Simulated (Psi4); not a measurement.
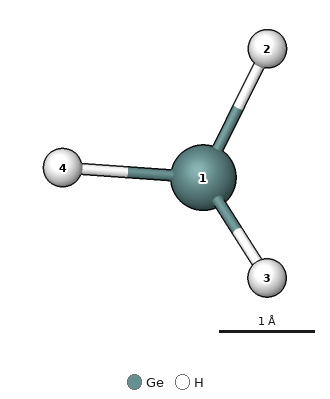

The structure as given in the input (ball-and-stick view, seen at a tilt; atoms are numbered from 1 in the order of the input). Sticks mark near contacts. Bond lengths as drawn: Ge–H 1.54 Å.

GeH₃: single-point calculation

The run: single-point calculation of GeH₃, multiplicity 2. Method and program: TPSSh/def2-SVP, UKS, dispersion D3(BJ) (Psi4 1.11).

The program's output
```
=> Loading Basis Set <=

    Name: DEF2-SVP
    Role: ORBITAL
    Keyword: BASIS

   => TPSSH-D3(BJ): Empirical Dispersion <=

        s6 =       1.000000
        s8 =       2.238200
        a1 =       0.452900
        a2 =       4.655000

         ---------------------------------------------------------
                                   SCF
                              UKS Reference
                        1 Threads,   1525 MiB Core
         ---------------------------------------------------------

  ==> Geometry <==

    Molecular point group: c1
    Full point group: C1

    Geometry (in Angstrom), charge = 0, multiplicity = 2:

       Center              X                  Y                   Z               Mass
    ------------   -----------------  -----------------  -----------------  -----------------
         GE          -0.018233797610    -0.001380534637    -0.010684080677    73.921177761000
         H           -0.243533797610     0.657319465363     1.360815919323     1.007825032230
         H            1.002566202390     0.845119465363    -0.789884080677     1.007825032230
         H            0.578366202390    -1.401180534637     0.212715919323     1.007825032230

  Running in c1 symmetry.

  Rotational constants: A =      4.24107  B =      4.22855  C =      2.68693 [cm^-1]
  Rotational constants: A = 127144.01841  B = 126768.73261  C =  80552.18674 [MHz]
  Nuclear repulsion =   33.666022437161004

  Charge       = 0
  Multiplicity = 2
  Electrons    = 35
  Nalpha       = 18
  Nbeta        = 17

  ==> Algorithm <==

  SCF Algorithm Type is DF.
  DIIS enabled.
  MOM disabled.
  Fractional occupation disabled.
  Guess Type is SAD.
  Energy threshold   = 1.00e-06
  Density threshold  = 1.00e-06
  Integral threshold = 1.00e-12

  ==> Primary Basis <==

  Basis Set: DEF2-SVP
    Blend: DEF2-SVP
    Number of shells: 21
    Number of basis functions: 47
    Number of Cartesian functions: 50
    Spherical Harmonics?: true
    Max angular momentum: 2

  ==> DFT Potential <==

   => LibXC <=

    Version 7.1.2

   => Composite Functional: TPSSH-D3BJ2B <=

    TPSSh-d3bj2b Hyb-GGA Exchange-Correlation Functional

    Deriv               =              1
    GGA                 =           TRUE
    Meta                =           TRUE

    Exchange Hybrid     =           TRUE
    MP2 Hybrid          =          FALSE

   => Exchange Functionals <=

    0.9000   Tao, Perdew, Staroverov & Scuseria

   => Exact (HF) Exchange <=

    0.1000               HF

   => Correlation Functionals <=

    1.0000   Tao, Perdew, Staroverov & Scuseria

   => LibXC Density Thresholds  <==

    XC_HYB_MGGA_XC_TPSSH:  1.00E-15

   => Molecular Quadrature <=

    Radial Scheme          =       TREUTLER
    Pruning Scheme         =           NONE
    Nuclear Scheme         =       TREUTLER

    Blocking Scheme        =         OCTREE
    BS radius alpha        =              1
    Pruning alpha          =              1
    Radial Points          =             75
    Spherical Points       =            302
    Total Points           =          87251
    Total Blocks           =            704
    Max Points             =            256
    Max Functions          =             47
    Weights Tolerance      =       1.00E-15

   => Loading Basis Set <=

    Name: (DEF2-SVP AUX)
    Role: JKFIT
    Keyword: DF_BASIS_SCF

  ==> Integral Setup <==

  DFHelper Memory: AOs need 0.007 GiB; user supplied 0.857 GiB.
  SCF_SUBTYPE=INCORE selected. In-core MEM_DF algorithm will be used.
  Using in-core AOs.

  ==> MemDFJK: Density-Fitted J/K Matrices <==

    J tasked:                   Yes
    K tasked:                   Yes
    wK tasked:                   No
    Memory [MiB]:               877
    Algorithm:                 Core
    Schwarz Cutoff:           1E-12
    Mask sparsity (%):       0.0000
    Fitting Condition:        1E-10

   => Auxiliary Basis Set <=

  Basis Set: (DEF2-SVP AUX)
    Blend: DEF2-UNIVERSAL-JKFIT
    Number of shells: 78
    Number of basis functions: 320
    Number of Cartesian functions: 431
    Spherical Harmonics?: true
    Max angular momentum: 5

  Cached 100.0% of DFT collocation blocks in 0.261 [GiB].

  Minimum eigenvalue in the overlap matrix is 1.9545428794E-02.
  Reciprocal condition number of the overlap matrix is 5.1496762455E-03.
    Using symmetric orthogonalization.

  ==> Pre-Iterations <==

  SCF Guess: Superposition of Atomic Densities via on-the-fly atomic UHF (no occupation information).

   -------------------------
    Irrep   Nso     Nmo
   -------------------------
     A         47      47
   -------------------------
    Total      47      47
   -------------------------

  ==> Iterations <==

                           Total Energy        Delta E     RMS |[F,P]|

   @DF-UKS iter SAD: -2075.20484451740913   -2.07520e+03   0.00000e+00
   @DF-UKS iter   1: -2077.06818411082668   -1.86334e+00   5.08107e-02 ADIIS/DIIS
   @DF-UKS iter   2: -2073.27879046310954    3.78939e+00   1.20366e-01 ADIIS
   @DF-UKS iter   3: -2078.30974567599515   -5.03096e+00   1.88453e-02 ADIIS/DIIS
   @DF-UKS iter   4: -2078.45606330950022   -1.46318e-01   2.98420e-03 ADIIS/DIIS
   @DF-UKS iter   5: -2078.46009616037600   -4.03285e-03   1.67618e-04 ADIIS/DIIS
   @DF-UKS iter   6: -2078.46013343976347   -3.72794e-05   2.52614e-05 DIIS
   @DF-UKS iter   7: -2078.46013396490434   -5.25141e-07   2.56467e-06 DIIS
   @DF-UKS iter   8: -2078.46013398272953   -1.78252e-08   7.01438e-07 DIIS
  Energy and wave function converged.

  ==> Post-Iterations <==

   Electrons on quadrature grid:
      Nalpha   =   18.0000019159 ; deviation = 1.916e-06
      Nbeta    =   17.0000015168 ; deviation = 1.517e-06
      Ntotal   =   35.0000034327 ; deviation = 3.433e-06

   @Spin Contamination Metric:   1.632964189E-03
   @S^2 Expected:                7.500000000E-01
   @S^2 Observed:                7.516329642E-01
   @S   Expected:                5.000000000E-01
   @S   Observed:                5.000000000E-01

    Orbital Energies [Eh]
    ---------------------

    Alpha Occupied:

       1A   -398.427864     2A    -49.568474     3A    -44.074673
       4A    -44.072735     5A    -44.072731     6A     -6.152892
       7A     -4.324055     8A     -4.319119     9A     -4.319107
      10A     -1.156320    11A     -1.155837    12A     -1.155837
      13A     -1.151925    14A     -1.151911    15A     -0.538997
      16A     -0.338637    17A     -0.338267    18A     -0.219172

    Alpha Virtual:

      19A      0.037030    20A      0.037428    21A      0.051850
      22A      0.157915    23A      0.286717    24A      0.286874
      25A      0.316557    26A      0.340801    27A      0.340889
      28A      0.450522    29A      0.460597    30A      0.460890
      31A      0.599024    32A      0.872426    33A      0.872899
      34A      1.379413    35A      1.471307    36A      1.471875
      37A      1.639666    38A      1.747308    39A      1.748223
      40A      1.868189    41A      1.899060    42A      1.900448
      43A      2.368420    44A      2.368616    45A      2.438794
      46A      2.682449    47A      2.682792

    Beta Occupied:

       1A   -398.426539     2A    -49.568283     3A    -44.073085
       4A    -44.072472     5A    -44.072467     6A     -6.151147
       7A     -4.319860     8A     -4.318318     9A     -4.318308
      10A     -1.152295    11A     -1.152294    12A     -1.151038
      13A     -1.149943    14A     -1.149929    15A     -0.516246
      16A     -0.328803    17A     -0.328457

    Beta Virtual:

      18A     -0.128391    19A      0.056027    20A      0.056456
      21A      0.063222    22A      0.171610    23A      0.291118
      24A      0.291275    25A      0.347995    26A      0.368263
      27A      0.368415    28A      0.478744    29A      0.479083
      30A      0.481004    31A      0.614823    32A      0.893172
      33A      0.893650    34A      1.389947    35A      1.486535
      36A      1.487146    37A      1.652745    38A      1.761480
      39A      1.762393    40A      1.878171    41A      1.910681
      42A      1.912090    43A      2.381206    44A      2.381389
      45A      2.455539    46A      2.693673    47A      2.694009

    Final Occupation by Irrep:
              A
    DOCC [    17 ]
    SOCC [     1 ]
    NA   [    18 ]
    NB   [    17 ]

  @DF-UKS Final Energy: -2078.46013398272953

   => Energetics <=

    Nuclear Repulsion Energy =             33.6660224371610042
    One-Electron Energy =               -2962.5164826090131101
    Two-Electron Energy =                 922.6293601433068261
    DFT Exchange-Correlation Energy =     -72.2375148108360179
    Empirical Dispersion Energy =          -0.0015191433478841
    VV10 Nonlocal Energy =                  0.0000000000000000
    Total Energy =                      -2078.4601339827295305

  UHF NO Occupations:
  HONO-2 :   16  A 1.9998622
  HONO-1 :   17  A 1.9994743
  HONO-0 :   18  A 1.0000000
  LUNO+0 :   19  A 0.0005257
  LUNO+1 :   20  A 0.0001378
  LUNO+2 :   21  A 0.0001364
  LUNO+3 :   22  A 0.0000050

Computation Completed

Properties will be evaluated at   0.000000,   0.000000,   0.000000 [a0]

Properties computed using the SCF density matrix

 Multipole Moments:

 ------------------------------------------------------------------------------------
     Multipole            Electronic (a.u.)      Nuclear  (a.u.)        Total (a.u.)
 ------------------------------------------------------------------------------------

 L = 1.  Multiply by 2.5417464519 to convert [e a0] to [Debye]
 Dipole X            :         -1.4800654            1.4246968           -0.0553686
 Dipole Y            :         -0.1133597            0.1078680           -0.0054917
 Dipole Z            :         -0.8673270            0.8348001           -0.0325269
 Magnitude           :                                                    0.0644503

 ------------------------------------------------------------------------------------

	total time  =          9 seconds =       0.15 minutes
```

This output came from the following input.

Input file (geh3.py)
```python
import psi4

psi4.set_memory('1600 MB')
psi4.set_num_threads(1)
psi4.core.set_output_file('psi4.out', False)

with open('geh3.xyz') as f:
    atoms = ''.join(f.readlines()[2:])
m = psi4.geometry('0 2\n' + atoms + 'symmetry c1')

psi4.set_options(dict(basis='def2-SVP', reference='uks'))

result = psi4.energy('TPSSH-D3(BJ)', molecule=m)
print(f'total energy {result:.8f} hartree = {result * 27.211386:.5f} eV')
```

File geh3.xyz
```
4
GeH3
Ge     1.631200    -0.735900     0.880400
H      1.405900    -0.077200     2.251900
H      2.652000     0.110600     0.101200
H      2.227800    -2.135700     1.103800
```

Command:
```bash
python geh3.py
```

Summary

```tsv
quantity	value
outcome	converged
total energy	−2078.460134 hartree
dispersion energy	−0.001519 hartree
basis functions	47
⟨S²⟩	0.752
dipole moment	0.16 D
hardware	1 thread of Intel Xeon @ 2.90GHz (Ice Lake), 64 GiB of memory available, shared host
wall time	9.9 s
peak memory	0.5 GiB
```
